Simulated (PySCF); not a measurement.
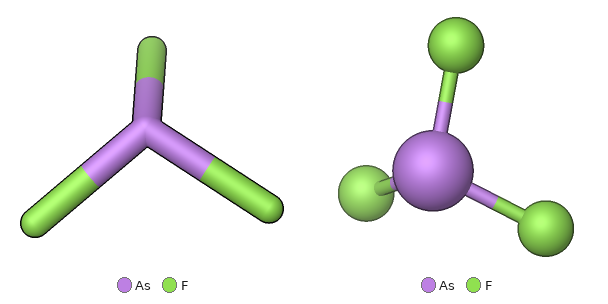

The same structure drawn twice, from different directions.

State: charge +1, doublet.

> Which formula does it have?

AsF₃⁺, 4 atoms: 1 arsenic and 3 fluorine.

> How many atoms are distinct by symmetry?

2: 1 As, 3 F.

> Count the bonded pairs by element.

3 As–F. Sticks follow a distance rule.

> Which point group does it belong to?

C3v.

More results for the same structure follow; atom numbers are the same in all pictures, views and colours differ. Computed geometry: PBE0/def2-TZVP optimisation.

### Electronic properties

Method: UKS-based PBE0, As def2-TZVP, F def2-TZVP; non-relativistic; density fitting (PySCF 2.14.0).

> Give the ⟨S²⟩ of the determinant at this level.

0.754.

> What is the harmonic zero-point energy?

19.3 kJ/mol.

> Estimate the ideal-gas entropy at 298 K (rigid rotor, harmonic).

295.1 J/(mol K).

> Give the mean static polarisability at this level.

22.8 bohr³.

### Vibrations

Harmonic vibrations computed with UKS-based PBE0, As def2-TZVP, F def2-TZVP; non-relativistic; density fitting (PySCF 2.14.0) at a stationary point of the same level.

> How many vibrational modes are there, and where do they lie?

6 modes: 242, 242, 295, 782, 829, 829 cm⁻¹.

### Spin distribution

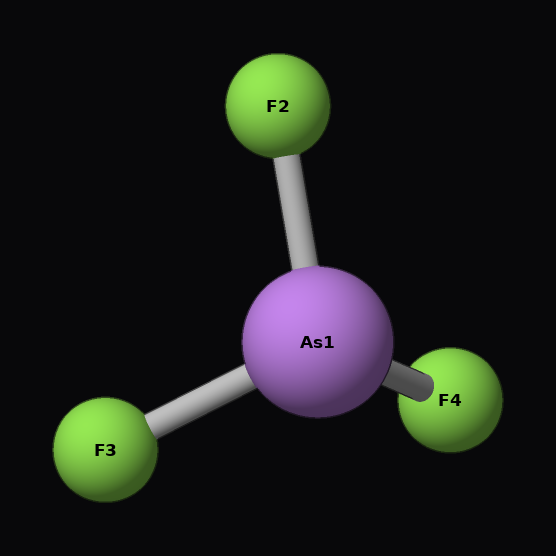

The questions are on Mulliken spin populations. Properties computed with UKS-based PBE0, As def2-TZVP, F def2-TZVP; non-relativistic; density fitting (PySCF 2.14.0).

List the Mulliken spin populations.

```tsv
atom	value (e)
As1	0.60
F2	0.13
F3	0.13
F4	0.13
```

Mulliken values depend strongly on the basis set.

Timing: the PySCF run behind this (4 atoms in its input) took 57 s on 4 threads of Arm Neoverse V2. The host was shared with other jobs.
